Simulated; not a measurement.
TaH3OCl3F: several calculations on one system

**1. Relaxation**

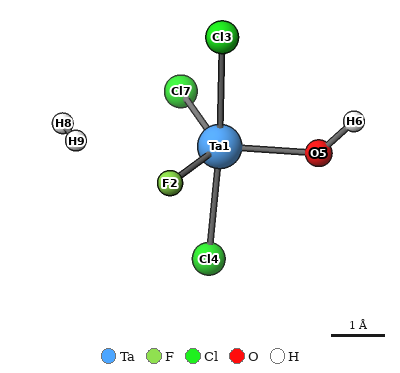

TaH$_{3}$OCl$_{3}$F, before the relaxation. The picture is a ball-and-stick view, seen at a tilt.

The run was meant to prepare an end point of a later path (reaction) calculation, from a guessed geometry; whether the relaxed structure still is that end point isn't judged here.

These are results of an electronic-structure code, RKS PBE/def2-SVP, not measurements.

The input:
```yaml
crystal:
  periodic: [false, false, false]
  atoms:
    - { symbol: Ta, position_ang: [-0.119556, 0.093096, 0.111754] }
    - { symbol: F, position_ang: [1.772307, 0.304182, 0.289239] }
    - { symbol: Cl, position_ang: [-0.225604, 0.28085, 2.463198] }
    - { symbol: Cl, position_ang: [0.222945, -0.120485, -2.198491] }
    - { symbol: O, position_ang: [-1.128126, 1.658993, -0.116234] }
    - { symbol: H, position_ang: [-1.499982, 2.271294, 0.546385] }
    - { symbol: Cl, position_ang: [-1.482764, -1.782613, 0.158855] }
    - { symbol: H, position_ang: [1.471637, -2.373046, 0.743956] }
    - { symbol: H, position_ang: [1.878343, -1.776572, 0.721038] }
basis:
  gaussian: { orbitals: def2-SVP }
hamiltonian:
  xc: pbe
relax:
  f_tol: 0.03
  max_steps: 50
```

Launched with:
```bash
dft run input.yaml --threads 4 --pin off --max-ram 5120MiB --backend cpu --events-out ev --progress --plain --runs-dir out
```

Q: What does the optimiser find from here?

A: The largest move after the best rigid fit is that of H9, 0.69 Å. Largest moves by element: H 0.69 Å, Cl 0.33 Å, O 0.20 Å, Ta 0.19 Å, F 0.15 Å. Some distances before and after: Ta1–H9 2.803 → 3.652 Å, Ta1–H8 3.002 → 3.704 Å, H8–H9 0.722 → 0.768 Å, Ta1–F2 1.912 → 1.884 Å. Bond angles that change, for instance: F2–Ta1–Cl7 132.0° → 123.8°, F2–Ta1–O5 116.8° → 121.8°, O5–Ta1–Cl7 111.2° → 114.4°. Over 8 geometry steps the energy falls by 2.83 kcal/mol. Largest force component: 1.6 eV/Å at the start, 0.02 eV/Å at the end.

Final geometry:

```xyz
9

Ta   -0.2088    0.2584    0.1074
F     1.6567    0.3821    0.3378
Cl   -0.3685    0.5750    2.4477
Cl    0.1547    0.0594   -2.2003
O    -1.2787    1.7871   -0.1593
H    -1.6577    2.4095    0.4875
Cl   -1.3890   -1.7241    0.2217
H     1.7037   -2.8517    0.7334
H     2.2768   -2.3400    0.7438
```

After the run, drawn alike:

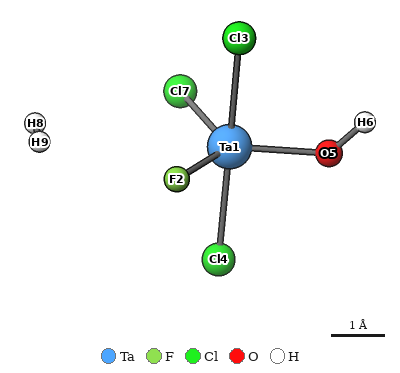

**2. Relaxation**

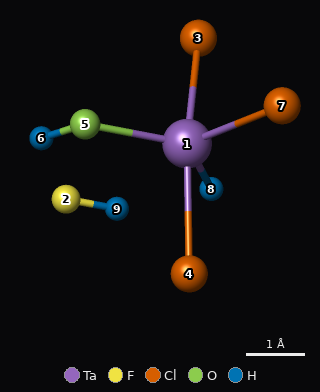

TaH₃OCl₃F, before the relaxation. The picture is a ball-and-stick view, seen from a free direction.

The run was meant to prepare an end point of a later path (reaction) calculation, from a guessed geometry; whether the relaxed structure still is that end point isn't judged here.

Theory: RKS PBE/def2-SVP.

Input file:
```yaml
crystal:
  periodic: [false, false, false]
  atoms:
    - { symbol: Ta, position_ang: [-0.621229, -0.583447, 0.211742] }
    - { symbol: F, position_ang: [2.118175, 0.878015, 0.547623] }
    - { symbol: Cl, position_ang: [-0.450704, -0.862886, 2.529163] }
    - { symbol: Cl, position_ang: [0.065263, -0.770422, -2.017601] }
    - { symbol: O, position_ang: [-0.792307, 1.291588, 0.23275] }
    - { symbol: H, position_ang: [-0.010469, 1.873142, 0.341993] }
    - { symbol: Cl, position_ang: [-2.566139, -1.786745, -0.033517] }
    - { symbol: H, position_ang: [0.951892, -1.427905, 0.373952] }
    - { symbol: H, position_ang: [2.194718, -0.05564, 0.533595] }
basis:
  gaussian: { orbitals: def2-SVP }
hamiltonian:
  xc: pbe
relax:
  f_tol: 0.03
  max_steps: 50
output:
  orbitals: {}
```

Launched with:
```bash
dft run input.yaml --threads 4 --pin off --max-ram 5120MiB --backend cpu --events-out ev --progress --plain --runs-dir out
```

Q: Where does the relaxation end?

A: Over 9 geometry steps the energy falls by 3.64 kcal/mol. Largest force component: 0.55 eV/Å at the start, 0.016 eV/Å at the end. The largest move after the best rigid fit is that of H9, 0.48 Å. Largest moves by element: H 0.48 Å, F 0.47 Å, Cl 0.25 Å, Ta 0.24 Å, O 0.07 Å. Among the contacts that change: Ta1–F2 3.123 → 2.414 Å, Ta1–H9 2.883 → 2.272 Å, F2–H9 0.937 → 1.006 Å, Ta1–H8 1.793 → 1.831 Å. New bonds form, among them: Ta1–F2 (3.12 → 2.41 Å). Among the angles between lasting bonds that change: O5–Ta1–H8 123.2° → 135.5°, O5–Ta1–Cl7 116.4° → 109.1°, Ta1–O5–H6 121.3° → 126.9°. Cost: 19 s on 4 threads of AMD EPYC 7R43 64-Core Processor (Zen 3), with other jobs on the host, peak memory 0.22 GiB.

The structure at the end:

```xyz
9

Ta   -0.4039   -0.4794    0.2390
F     1.7320    0.6151    0.5023
Cl   -0.2905   -0.7974    2.5592
Cl    0.2227   -0.6982   -2.0099
O    -0.8181    1.3577    0.2321
H    -0.1882    2.1018    0.3181
Cl   -2.3435   -1.6870   -0.0049
H     1.1273   -1.4725    0.3893
H     1.8513   -0.3843    0.4945
```

The end point in the same view:

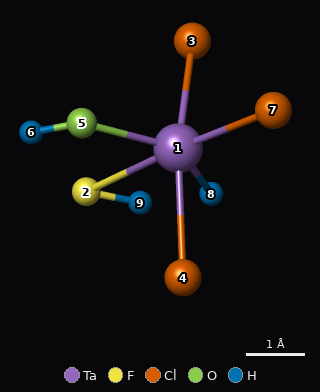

**3. Path**

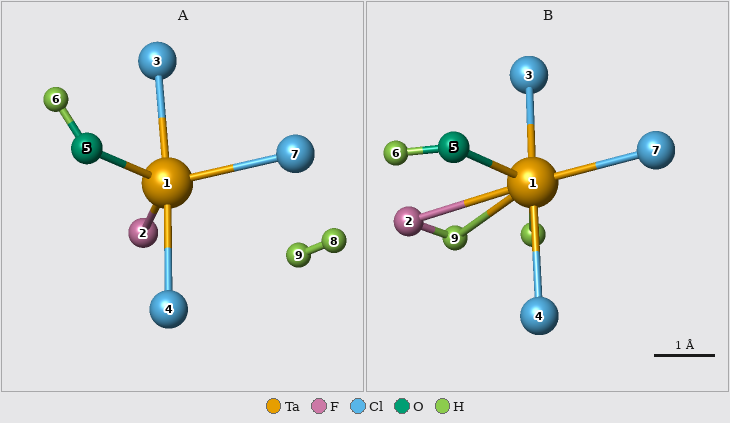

The two relaxed end points of a path for TaH₃OCl₃F, made up at the start of TaHOCl3F and H2. The picture is a ball-and-stick view, seen from a free direction.

Theory: RKS PBE/def2-SVP.

Set-up: 7 movable images; climbing image; force threshold 0.05 eV/Å; iteration limit 60.

Start:
```xyz
9

Ta   -0.2086    0.2583    0.1069
F     1.6569    0.3816    0.3380
Cl   -0.3691    0.5772    2.4468
Cl    0.1559    0.0570   -2.2005
O    -1.2779    1.7871   -0.1618
H    -1.6569    2.4103    0.4843
Cl   -1.3895   -1.7236    0.2225
H     1.7026   -2.8519    0.7367
H     2.2759   -2.3403    0.7468
```

End:
```xyz
9

Ta   -0.4045   -0.4812    0.2547
F     1.7330    0.6210    0.4682
Cl   -0.3165   -0.6461    2.5919
Cl    0.2445   -0.8497   -1.9680
O    -0.8111    1.3529    0.1226
H    -0.1791    2.0989    0.1661
Cl   -2.3463   -1.6957    0.0702
H     1.1210   -1.4674    0.4864
H     1.8483   -0.3771    0.5275
```

Question: What barrier does the band find between them, and by what path?

Answer: The energy climbs by 27.5 kcal/mol to image 7 and then falls by 0.3 kcal/mol, so the end point sits at +27.1 kcal/mol. Breaking: H8–H9 (0.77 → 1.08 at the top → 1.31 Å). Forming: F2–H9 (2.82 → 1.12 at the top → 1.01 Å), Ta1–H8 (3.70 → 1.89 at the top → 1.83 Å), Ta1–H9 (3.65 → 2.10 at the top → 2.27 Å). The band is converged. At the top, the vibrational analysis gives one imaginary mode (314i cm⁻¹), as a transition state must have.

Energies of the converged images:

| image | path (Å) | E (kcal/mol) |
| --- | --- | --- |
| 0 | 0.00 | 0.0 |
| 1 | 0.65 | 0.4 |
| 2 | 1.30 | 1.1 |
| 3 | 1.95 | 1.8 |
| 4 | 2.60 | 2.7 |
| 5 | 3.26 | 5.6 |
| 6 | 3.91 | 14.1 |
| 7 | 4.56 | 27.5 |
| 8 | 4.82 | 27.1 |

The geometry at the top of the path:

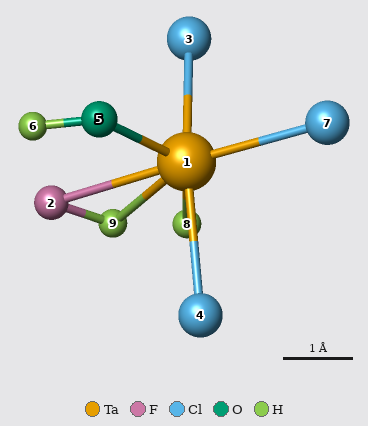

Limits of the set-up: the start holds two separate molecules, 2.8 Å apart at their closest, whose relative position is a soft coordinate and is computed without a dispersion correction.

Cost: 3.8 min on 4 threads of AMD EPYC 7R43 64-Core Processor (Zen 3) (shared host), peak memory 0.22 GiB.
